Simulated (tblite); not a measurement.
## Geometry relaxation of C4H3FN2Si (part 1 of 2)

C4H3FN2Si, computed with GFN2-xTB geometry optimisation, gas phase (tblite 0.8.0).

It belongs to a series of runs on one base structure; here: SiH2 inserted into a C-C bond.

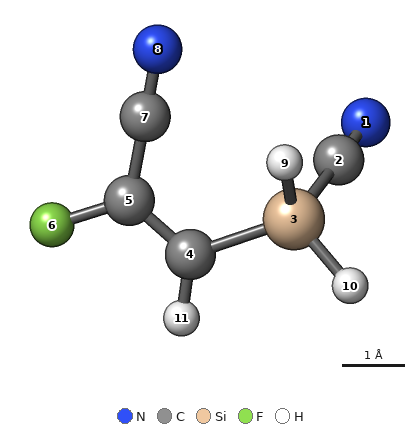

Fig. 1: The structure as given in the input (ball-and-stick view, seen at a tilt; atoms are numbered from 1 in the order of the input). Bond lengths as drawn: C–C 1.33 to 1.45 Å, C–F 1.36 Å, C–H 1.09 Å, C–N 1.16 to 1.17 Å, C–Si 1.81 to 1.84 Å and H–Si 1.46 to 1.49 Å.

## Input file
```
{"job": {"kind": "relax", "xc": "GFN2-xTB", "basis": "xTB"}, "charge": 0, "multiplicity": 1}
N     -2.448400     0.963200     1.712200
C     -1.918800     0.424700     0.824500
Si    -1.052600    -0.434300    -0.508400
C      0.600600    -1.005900     0.061600
C      1.572600    -0.107900     0.177300
F      2.808200    -0.502700     0.593600
C      1.317000     1.277500    -0.172700
N      1.117600     2.389800    -0.441900
H     -0.826000     0.566500    -1.588700
H     -1.909700    -1.508800    -0.994500
H      0.744900    -2.059400     0.311100
```

The first line tells a small driver script what to run in tblite; the rest is the geometry in Å.

Run on 1 CPU thread, shared host.

Command:
```bash
OMP_NUM_THREADS=1 python <driver script> task.json out
```

## What the program printed
```
step      E/eV     max force
  0    -605.56899    3.910
  1    -605.29748   11.277
  2    -605.72293    1.187
  3    -605.73510    2.161
  4    -605.77568    0.653
  5    -605.79394    0.454
  6    -605.80047    0.323
  7    -605.80314    0.165
  8    -605.80584    0.193
  9    -605.80949    0.264
 10    -605.81356    0.285
 11    -605.81821    0.276
 12    -605.82378    0.287
 13    -605.83027    0.303
 14    -605.83615    0.278
 15    -605.83958    0.184
 16    -605.84117    0.086
 17    -605.84228    0.113
 18    -605.84365    0.139
 19    -605.84525    0.151
 20    -605.84650    0.107
 21    -605.84713    0.055
 22    -605.84740    0.047
 23    -605.84764    0.058
 24    -605.84798    0.071
 25    -605.84834    0.058
 26    -605.84859    0.049
 27    -605.84875    0.034
 28    -605.84888    0.037
 29    -605.84900    0.039
 30    -605.84909    0.026
 31    -605.84916    0.019
 32    -605.84920    0.018
 33    -605.84925    0.020
 34    -605.84930    0.023
 35    -605.84933    0.017
 36    -605.84935    0.011
 37    -605.84936    0.013
 38    -605.84938    0.019
 39    -605.84940    0.020
 40    -605.84941    0.015
 41    -605.84942    0.011
 42    -605.84944    0.016
 43    -605.84946    0.022
 44    -605.84948    0.022
 45    -605.84950    0.013
 46    -605.84952    0.010
 47    -605.84953    0.013
 48    -605.84955    0.026
 49    -605.84960    0.039
 50    -605.84967    0.045
 51    -605.84975    0.033
 52    -605.84981    0.026
 53    -605.84985    0.026
 54    -605.84990    0.035
 55    -605.85000    0.051
 56    -605.85012    0.049
 57    -605.85021    0.026
 58    -605.85026    0.019
 59    -605.85029    0.019
 60    -605.85033    0.024
 61    -605.85038    0.027
 62    -605.85045    0.036
 63    -605.85055    0.046
 64    -605.85068    0.046
 65    -605.85083    0.043
 66    -605.85096    0.035
 67    -605.85104    0.023
 68    -605.85109    0.020
 69    -605.85116    0.033
 70    -605.85127    0.060
 71    -605.85144    0.050
 72    -605.85166    0.056
 73    -605.85182    0.034
 74    -605.85195    0.034
 75    -605.85209    0.085
 76    -605.85243    0.137
 77    -605.85334    0.293
 78    -605.85430    0.266
 79    -605.85229    0.499
 80    -605.85140    0.695
 81    -605.85672    0.155
 82    -605.85711    0.237
 83    -605.85819    0.129
 84    -605.85905    0.107
 85    -605.85969    0.183
 86    -605.86069    0.198
 87    -605.86177    0.247
 88    -605.86373    0.131
 89    -605.86477    0.169
 90    -605.86544    0.115
 91    -605.86581    0.078
 92    -605.86616    0.065
 93    -605.86649    0.043
 94    -605.86600    0.338
 95    -605.86681    0.105
 96    -605.86693    0.098
 97    -605.86764    0.083
 98    -605.86804    0.093
 99    -605.86866    0.121
100    -605.86944    0.083
101    -605.86990    0.115
102    -605.87034    0.107
103    -605.87053    0.180
104    -605.87095    0.050
105    -605.87111    0.046
106    -605.87137    0.041
107    -605.87157    0.059
108    -605.87192    0.054
109    -605.87212    0.109
110    -605.87202    0.164
111    -605.87223    0.053
112    -605.87232    0.111
113    -605.87243    0.021
114    -605.87248    0.065
115    -605.87254    0.053
116    -605.87266    0.052
117    -605.87272    0.022
118    -605.87279    0.035
119    -605.87287    0.022
120    -605.87290    0.034
121    -605.87295    0.027
122    -605.87302    0.015
123    -605.87305    0.022
124    -605.87311    0.027
125    -605.87316    0.018
126    -605.87320    0.015
127    -605.87323    0.027
128    -605.87325    0.034
129    -605.87326    0.043
130    -605.87329    0.038
131    -605.87331    0.016
132    -605.87331    0.018
133    -605.87333    0.012
134    -605.87333    0.010
135    -605.87334    0.014
136    -605.87335    0.014
137    -605.87335    0.013
138    -605.87336    0.017
139    -605.87337    0.009
```

## Trajectory as extended XYZ (Å, eV, eV/Å), 20 of the 140 frames kept, from step=0 to step=139
```
11
Properties=species:S:1:pos:R:3:forces:R:3 step=0 energy=-605.56899
N    -2.4484    0.9632    1.7122    1.0330  -1.0790  -1.8320
C    -1.9188    0.4247    0.8245   -1.6930   1.7460   3.0620
Si   -1.0526   -0.4343   -0.5084   -0.3760   0.0260  -2.1500
C     0.6006   -1.0059    0.0616    0.2630  -0.6400   0.3860
C     1.5726   -0.1079    0.1773    0.2460   0.2750  -0.0850
F     2.8082   -0.5027    0.5936   -0.4570   0.7140  -0.2540
C     1.3170    1.2775   -0.1727    0.5290   0.9830   0.0610
N     1.1176    2.3898   -0.4419    0.3520  -2.0610   0.4840
H    -0.8260    0.5665   -1.5887   -0.1870  -0.2710   0.2530
H    -1.9097   -1.5088   -0.9945    0.0210  -0.1660   0.0970
H     0.7449   -2.0594    0.3111    0.2700   0.4730  -0.0220
11
Properties=species:S:1:pos:R:3:forces:R:3 step=7 energy=-605.80314
N    -2.4577    0.9699    1.7233    0.0220  -0.0240   0.0090
C    -1.9295    0.4358    0.8593   -0.0410  -0.0020  -0.0170
Si   -1.0950   -0.4204   -0.5777   -0.0170   0.0120  -0.0610
C     0.5797   -1.0042    0.0651    0.0050   0.0250  -0.0220
C     1.5678   -0.1190    0.1733    0.0900   0.0720   0.0470
F     2.8078   -0.4421    0.5844    0.0240  -0.0960   0.0350
C     1.3814    1.2519   -0.1409   -0.0620   0.0070  -0.0180
N     1.1371    2.3340   -0.4260    0.1340   0.0670   0.0350
H    -0.8457    0.5786   -1.6131   -0.1540  -0.0170  -0.0580
H    -1.9219   -1.5475   -0.9926    0.0000  -0.0590   0.0360
H     0.7814   -2.0342    0.3190    0.0000   0.0150   0.0150
11
Properties=species:S:1:pos:R:3:forces:R:3 step=15 energy=-605.83958
N    -2.4347    0.9346    1.7293   -0.0310  -0.0150  -0.0390
C    -1.9561    0.4198    0.8255    0.0930  -0.0240   0.0330
Si   -1.1139   -0.4282   -0.6168   -0.1670   0.0360   0.0680
C     0.5735   -0.9589    0.0432   -0.0380  -0.0020  -0.0260
C     1.5779   -0.0973    0.1848    0.0000   0.0050  -0.0090
F     2.7920   -0.4857    0.6186    0.0350   0.0200   0.0500
C     1.4499    1.2813   -0.1154    0.0490  -0.0690  -0.0130
N     1.2928    2.3829   -0.3821    0.0220   0.1510  -0.0180
H    -1.0459    0.5543   -1.6961    0.0670  -0.0410   0.0090
H    -1.9026   -1.6151   -0.9379    0.0280  -0.0470  -0.0030
H     0.7724   -1.9851    0.3209   -0.0570  -0.0160  -0.0530
11
Properties=species:S:1:pos:R:3:forces:R:3 step=22 energy=-605.84740
N    -2.4453    0.9269    1.7312    0.0120  -0.0050   0.0010
C    -1.9441    0.4130    0.8394   -0.0400  -0.0170  -0.0170
Si   -1.1360   -0.4358   -0.6187   -0.0210   0.0130   0.0260
C     0.5645   -0.9393    0.0260   -0.0040  -0.0130  -0.0230
C     1.5753   -0.0866    0.1804   -0.0170  -0.0020  -0.0060
F     2.7784   -0.4872    0.6405   -0.0100   0.0150   0.0000
C     1.4786    1.2965   -0.1194   -0.0090  -0.0180   0.0190
N     1.3537    2.4073   -0.3682    0.0330   0.0160  -0.0180
H    -1.0733    0.5301   -1.7116    0.0250  -0.0100   0.0060
H    -1.8909   -1.6515   -0.9225    0.0030   0.0180   0.0160
H     0.7443   -1.9708    0.2971    0.0290   0.0030  -0.0050
11
Properties=species:S:1:pos:R:3:forces:R:3 step=29 energy=-605.84900
N    -2.4478    0.9242    1.7371   -0.0100  -0.0110  -0.0030
C    -1.9602    0.4069    0.8398    0.0070   0.0040  -0.0070
Si   -1.1446   -0.4372   -0.6162    0.0300  -0.0170   0.0180
C     0.5615   -0.9392    0.0169    0.0040   0.0060   0.0190
C     1.5676   -0.0823    0.1798   -0.0070   0.0040   0.0020
F     2.7696   -0.4821    0.6457   -0.0150   0.0080  -0.0110
C     1.4811    1.3022   -0.1182    0.0080  -0.0200   0.0060
N     1.3869    2.4152   -0.3711    0.0080   0.0010  -0.0070
H    -1.0669    0.5221   -1.7128   -0.0020   0.0110  -0.0010
H    -1.8928   -1.6568   -0.9120   -0.0240  -0.0030  -0.0030
H     0.7510   -1.9703    0.2853    0.0030   0.0170  -0.0120
11
Properties=species:S:1:pos:R:3:forces:R:3 step=37 energy=-605.84936
N    -2.4541    0.9180    1.7357   -0.0090   0.0010   0.0020
C    -1.9610    0.4061    0.8383   -0.0040  -0.0050   0.0050
Si   -1.1451   -0.4407   -0.6152    0.0090   0.0000   0.0090
C     0.5609   -0.9379    0.0192    0.0070  -0.0040  -0.0030
C     1.5657   -0.0798    0.1821   -0.0010   0.0000  -0.0030
F     2.7686   -0.4804    0.6447   -0.0030   0.0020  -0.0010
C     1.4833    1.3043   -0.1173    0.0090  -0.0080   0.0010
N     1.4002    2.4169   -0.3753   -0.0010   0.0070  -0.0040
H    -1.0668    0.5212   -1.7097   -0.0010   0.0060  -0.0070
H    -1.9020   -1.6560   -0.9096   -0.0030   0.0010  -0.0020
H     0.7557   -1.9691    0.2811   -0.0030   0.0000   0.0050
11
Properties=species:S:1:pos:R:3:forces:R:3 step=44 energy=-605.84948
N    -2.4645    0.9148    1.7345   -0.0030  -0.0050   0.0040
C    -1.9633    0.4024    0.8418   -0.0080   0.0070   0.0000
Si   -1.1434   -0.4395   -0.6122    0.0000   0.0010  -0.0110
C     0.5630   -0.9386    0.0194    0.0010   0.0040   0.0020
C     1.5679   -0.0803    0.1803    0.0040   0.0040   0.0000
F     2.7708   -0.4793    0.6440   -0.0010  -0.0050  -0.0030
C     1.4862    1.3035   -0.1206   -0.0020   0.0200  -0.0070
N     1.4021    2.4161   -0.3792    0.0040  -0.0210   0.0030
H    -1.0639    0.5229   -1.7071   -0.0010   0.0010   0.0080
H    -1.9063   -1.6503   -0.9108    0.0070  -0.0020   0.0010
H     0.7569   -1.9691    0.2839   -0.0020  -0.0040   0.0040
11
Properties=species:S:1:pos:R:3:forces:R:3 step=51 energy=-605.84975
N    -2.4937    0.8954    1.7378    0.0050   0.0010  -0.0140
C    -1.9798    0.3994    0.8430    0.0060  -0.0180   0.0110
Si   -1.1437   -0.4345   -0.6078   -0.0080   0.0050   0.0030
C     0.5643   -0.9326    0.0215   -0.0150   0.0000   0.0120
C     1.5747   -0.0795    0.1754   -0.0060  -0.0080   0.0000
F     2.7747   -0.4851    0.6407    0.0090  -0.0010  -0.0040
C     1.5019    1.3031   -0.1317   -0.0030  -0.0200   0.0120
N     1.4232    2.4157   -0.3903    0.0020   0.0290  -0.0160
H    -1.0691    0.5318   -1.6988    0.0050   0.0070  -0.0020
H    -1.9005   -1.6488   -0.9094    0.0090   0.0010  -0.0010
H     0.7536   -1.9624    0.2937   -0.0040   0.0050  -0.0010
11
Properties=species:S:1:pos:R:3:forces:R:3 step=59 energy=-605.85029
N    -2.5520    0.8613    1.7390    0.0090   0.0000   0.0020
C    -2.0087    0.3807    0.8534   -0.0010  -0.0010   0.0010
Si   -1.1418   -0.4205   -0.5970   -0.0070  -0.0050   0.0060
C     0.5618   -0.9225    0.0388   -0.0040  -0.0030  -0.0020
C     1.5844   -0.0802    0.1688   -0.0040  -0.0020   0.0050
F     2.7861   -0.4957    0.6209    0.0050   0.0060   0.0050
C     1.5227    1.2999   -0.1522    0.0040  -0.0120  -0.0070
N     1.4530    2.4095   -0.4264    0.0020   0.0140  -0.0040
H    -1.0600    0.5619   -1.6736   -0.0030  -0.0030   0.0070
H    -1.8825   -1.6400   -0.9166   -0.0020   0.0020  -0.0190
H     0.7425   -1.9517    0.3190   -0.0010   0.0030   0.0060
11
Properties=species:S:1:pos:R:3:forces:R:3 step=66 energy=-605.85096
N    -2.6059    0.8224    1.7478    0.0000  -0.0090   0.0120
C    -2.0458    0.3505    0.8680    0.0130   0.0010  -0.0050
Si   -1.1440   -0.4118   -0.5818    0.0110   0.0010  -0.0070
C     0.5574   -0.9107    0.0637    0.0070   0.0000  -0.0060
C     1.5935   -0.0801    0.1611   -0.0030   0.0110  -0.0090
F     2.7980   -0.4999    0.6039   -0.0310  -0.0050   0.0100
C     1.5487    1.2947   -0.1868   -0.0070   0.0250  -0.0090
N     1.4954    2.4018   -0.4759    0.0050  -0.0350   0.0030
H    -1.0554    0.5986   -1.6304    0.0010   0.0150  -0.0050
H    -1.8634   -1.6271   -0.9604   -0.0030  -0.0040   0.0050
H     0.7269   -1.9358    0.3648    0.0080   0.0010   0.0110
```

Timing: the GFN2-xTB geometry optimisation behind this (11 atoms in its input) took 1.3 s of wall time on one thread of Arm Neoverse N1, with a peak memory of 0.18 GiB. The machine was shared, so the time is rough.
